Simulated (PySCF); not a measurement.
Consider C$_{3}$HF$_{2}$N$_{2}$ (SMILES Fc1cnc(F)[n-]1) (charge −1).

The calculation's input:

```
{"job": {"kind": "nmr", "xc": "PBE0", "basis": "pcSseg-1"}, "charge": -1, "multiplicity": 1}
F     -1.907385    -1.362301     0.059234
C     -0.774657    -0.595128     0.023664
C     -0.697642     0.769969    -0.000250
N      0.628154     1.105379    -0.034246
C      1.213946    -0.075965    -0.028354
F      2.567467    -0.184636    -0.054346
N      0.452403    -1.161413     0.005299
H     -1.473228     1.513508     0.004433
```

Launched as:

```sh
OMP_NUM_THREADS=1 python probes_run.py task.json out
```

Geometry: GFN2-xTB.

Method: PySCF, PBE0/pcSseg-1, SCF density, gas phase, non-relativistic.

**Predict the electron density and electron localisation function between the atoms.**

C–N (1.32 Å): the density is about 2.6 e/Å³ at the midpoint; the ELF peaks at about 0.90 between the atoms: localised, covalent bonding.
C–F (1.36 Å): ρ is about 2.2 e/Å³ halfway, with its minimum of 1.7 e/Å³ about 0.5 Å from C; the ELF peaks at about 0.85 between the atoms (a shared but strongly polarised pair).
C–C (1.37 Å): ρ is about 2.1 e/Å³ halfway; the ELF peaks at about 0.95 between the atoms: localised, covalent bonding.
C–H (1.07 Å): ρ at the midpoint is about 2 e/Å³; the ELF climbs to about 1 towards the hydrogen, as it does in any bond to H (a covalent bond by its length).

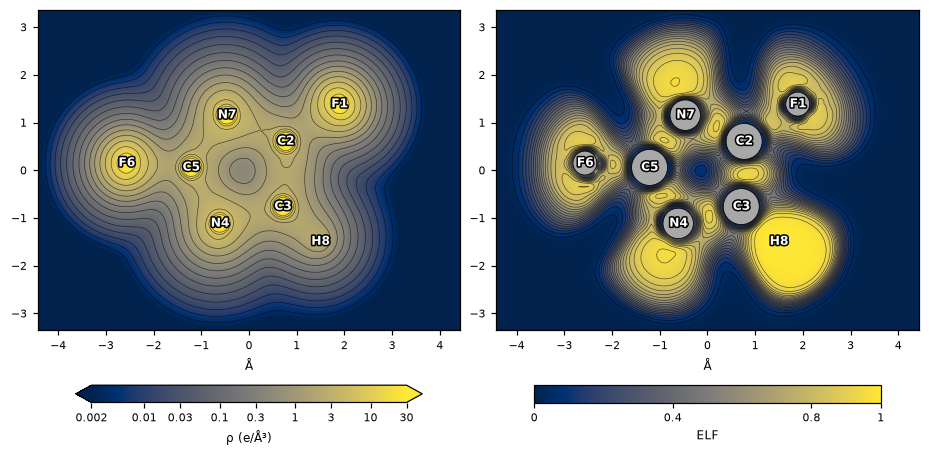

Computed electron density and electron localisation function on the molecular plane, in this order. Grey discs cover the atomic cores in the ELF map. 

Cost: the PBE0/pcSseg-1 NMR shielding run behind this (8 atoms in its input) took 10 s of wall time on one thread of Arm Neoverse V1, with a peak memory of 0.61 GiB. The host was shared with other jobs, which can slow a run.
